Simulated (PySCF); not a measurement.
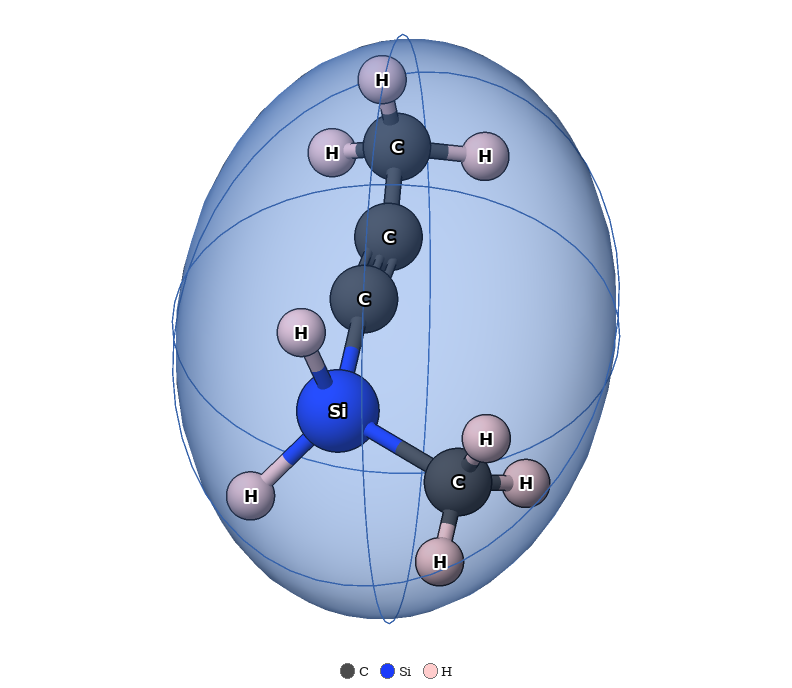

The ellipsoid shows the static dipole polarisability: its half-axes are proportional to the principal values. Geometry: a frame of a GFN2-xTB molecular-dynamics simulation, not a minimum. Method: PBE0/def2-SVPD (PySCF 2.14.0).

**Give the principal values, the mean and the anisotropy.**

Principal values 58.8, 65.6, 107.9 bohr³; mean 77.4 bohr³ (11.47 Å³); anisotropy 46.1 bohr³, so the longest axis is 1.84 times the shortest.

Time and hardware: the TDDFT PBE0/def2-SVPD run behind this (13 atoms in its input) took 13 s of wall time on one thread of Arm Neoverse V1, with a peak memory of 0.74 GiB. The host was shared, so the time is rough.
